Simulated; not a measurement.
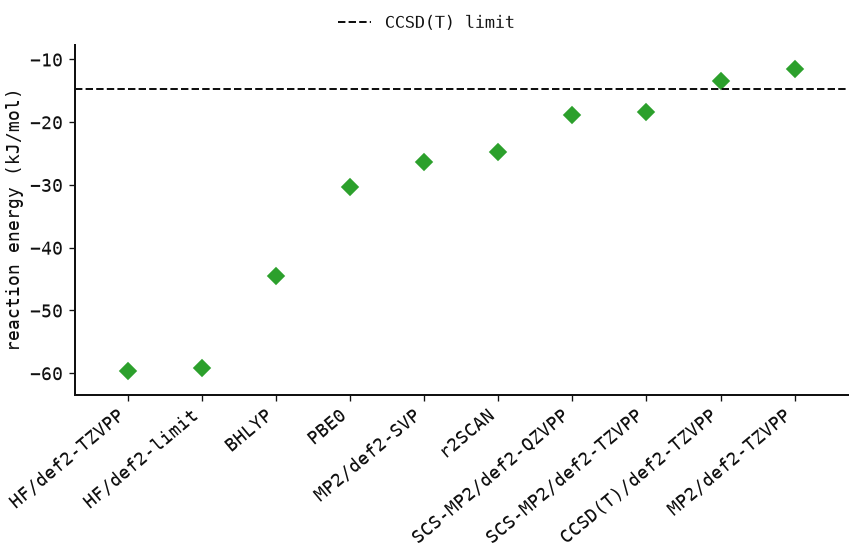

Electronic reaction energy of InBSiH₅SF (B[SiH](F)[S][InH2]) + HI (I) → InH₂I ([InH2][I]) + BSiH₄SF (B[SiH](F)S) (SMILES in brackets) at several levels (functionals in def2-TZVPP unless a basis is named), isolated molecules at PBE0-D4 triple-zeta geometries, minima by their frequencies, no zero-point or thermal terms. The line is frozen-core CCSD(T) at the basis limit (MP2 extrapolated from triple and quadruple zeta, plus CCSD(T) less MP2 in a smaller set). The distance of MP2/def2-SVP, SCS-MP2/def2-QZVPP, SCS-MP2/def2-TZVPP, CCSD(T)/def2-TZVPP and MP2/def2-TZVPP to the limit includes basis error. Core potentials past Kr.

> Which level comes closest to the line (CCSD(T) limit), and which misses most?

Closest CCSD(T)/def2-TZVPP (−13.4 kJ/mol), against −14.7 kJ/mol; farthest HF/def2-TZVPP (−59.6 kJ/mol).

> What do zero-point energy and temperature add?

Zero-point change 5.0 kJ/mol; at 298.15 K and 1 bar the CCSD(T) limit plus thermal terms gives an enthalpy of reaction of −11.3 and a free energy of −19.0 kJ/mol (harmonic PBE0-D4 modes, ideal gas).

Caveats: outer-core shells are correlated without core-valence functions, which makes the correlated values less sure; spin-orbit coupling is left out, and with In and I it can shift these values; one conformer of each flexible molecule.
